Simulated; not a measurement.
## C₂HF₂Ge: frequency calculation

C₂HF₂Ge, multiplicity 2, SMILES C#[C][Ge]([F])[F], computed with HF/3-21G, UHF.

The geometry was optimised with HF/3-21G. Figures and captions count atoms from 1; the log counts them from 0 in places.

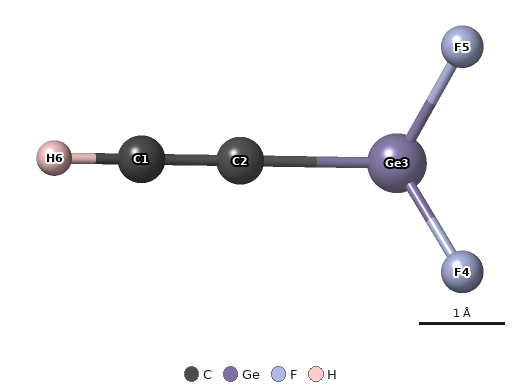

*The structure as given in the input (ball-and-stick view, seen at a tilt; atoms are numbered from 1 in the order of the input). Sticks mark near contacts.*

Input:
```yaml
crystal:
  periodic: [false, false, false]
  atoms:
    - {symbol: C, position_ang: [-0.187677, 0.516442, 1.691080]}
    - {symbol: C, position_ang: [-0.208928, 0.252016, 0.528060]}
    - {symbol: Ge, position_ang: [-0.274823, -0.149870, -1.327355]}
    - {symbol: F, position_ang: [-0.246654, -1.822604, -1.563036]}
    - {symbol: F, position_ang: [1.132960, 0.388208, -2.090898]}
    - {symbol: H, position_ang: [-0.172876, 0.751908, 2.715950]}
basis:
  gaussian: {orbitals: 3-21G.json}
hamiltonian: {xc: hf}
phonons: {temperatures: {t_min: 298.15, t_max: 298.15, t_step: 1}}
magnetization: {spin_polarized: true, initial_magnetization: 1}
```

Machine: 1 thread of Arm Neoverse V2, 24 GiB of memory available, shared host.

Command:
```bash
dft run job.yaml --threads 1 --pin off --max-ram 3480MiB --events-out events.jsonl --progress --plain --runs-dir runs
```

Output:
```
Functional definition: HF
  name "HF"
  exchange = exact_x
  correlation = 0
723 factors; integrals over basis functions are off by at most 7.9e-4 eV
mean field evaluation 1: about -63646.8055 eV, gradient 2.6e1 eV
mean field evaluation 2: about -63646.8244 eV, gradient 2.6e1 eV
mean field evaluation 4: about -63649.8021 eV, gradient 2.0e0 eV
mean field evaluation 8: about -63649.8622 eV, gradient 2.7e-3 eV
mean field evaluation 16: about -63649.6803 eV, gradient 1.3e0 eV
mean field evaluation 32: about -63649.2125 eV, gradient 3.2e0 eV
mean field -63649.86207830 eV, -2339.0892879515 hartree, gradient 1.9e-5 eV, S^2 0.755012; 0 other end points of the search recorded, 0 dependent functions left out
the calculation of the forces begins
reference -63649.86207830 eV, -2339.0892879515 hartree; 32, 31 occupied and 29, 30 virtual orbitals, 723 factors
these checks for a lower state are left out or cut short: stability, starts, cluster_reference, orbital_swaps, neighbouring_geometries, increment
723 factors; integrals over basis functions are off by at most 7.9e-4 eV
mean field -63649.86203853 eV, -2339.0892864900 hartree, gradient 2.1e-6 eV, S^2 0.754969; 0 other end points of the search recorded, 0 dependent functions left out
[... from here on the field's lines of each further geometry are left out, up to the last ...]
the calculation of the forces begins
reference -63649.86200744 eV, -2339.0892853475 hartree; 32, 31 occupied and 29, 30 virtual orbitals, 723 factors
these checks for a lower state are left out or cut short: stability, starts, cluster_reference, orbital_swaps, neighbouring_geometries, increment
723 factors; integrals over basis functions are off by at most 7.9e-4 eV
mean field -63649.86200392 eV, -2339.0892852179 hartree, gradient 2.6e-6 eV, S^2 0.755012; 0 other end points of the search recorded, 0 dependent functions left out
the calculation of the forces begins
reference -63649.86200392 eV, -2339.0892852179 hartree; 32, 31 occupied and 29, 30 virtual orbitals, 723 factors
Total energy: -63649.86207830 eV, -2339.0892879515 hartree
Atom 0 at    -0.187677     0.516442     1.691080 Å, force     0.000287    -0.000128     0.000213 eV/Å
Atom 1 at    -0.208928     0.252016     0.528060 Å, force    -0.000525     0.000009    -0.001334 eV/Å
Atom 2 at    -0.274823    -0.149870    -1.327355 Å, force     0.000585    -0.000452    -0.000365 eV/Å
Atom 3 at    -0.246654    -1.822604    -1.563036 Å, force    -0.000253     0.000144     0.000305 eV/Å
Atom 4 at     1.132960     0.388208    -2.090898 Å, force    -0.000178     0.000264     0.000277 eV/Å
Atom 5 at    -0.172876     0.751908     2.715950 Å, force     0.000083     0.000164     0.000904 eV/Å
Dipole moment:    -0.444854     0.379706     0.427635 e Å
Vibrations: 141.81 184.63 269.98 413.45 439.80 563.96 843.64 862.34 1026.90 1037.23 2327.72 3651.29 cm⁻¹, zero-point energy 0.729197 eV
```

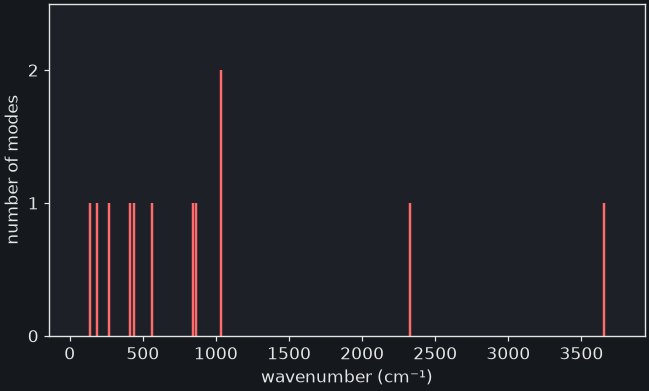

*Harmonic vibrational wavenumbers from the force constants; neighbouring modes closer than 16 cm⁻¹ are counted in one stick.*

12 modes from 142 to 3651 cm⁻¹, none imaginary.

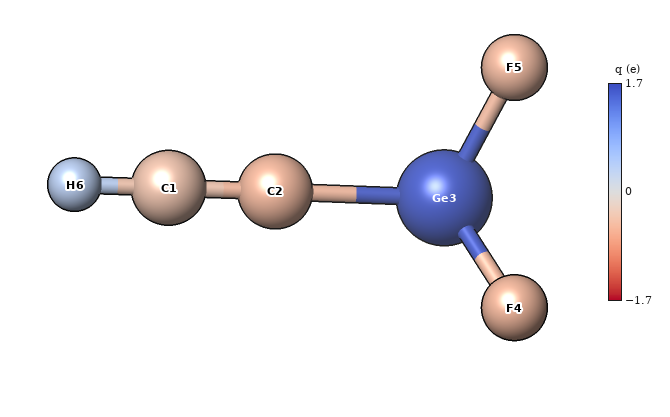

*Mulliken charges, as the colour of each atom (ball-and-stick view, seen at a tilt; atoms are numbered from 1 in the order of the input; Mulliken charges depend strongly on the basis).*

By element: C −0.53 to −0.38, Ge +1.59, F −0.52 and H +0.35 e.

Key numbers:

- outcome: converged
- total energy: −2339.089288 hartree
- basis functions: 61
- largest force: 0.001 eV/Å
- ⟨S²⟩: 0.755
- zero-point energy: 0.026797 hartree
- dipole moment: 3.48 D
- wavenumbers, lowest and highest: 142 and 3651 cm⁻¹
- wall time: 29 s
- peak memory: 0.17 GiB
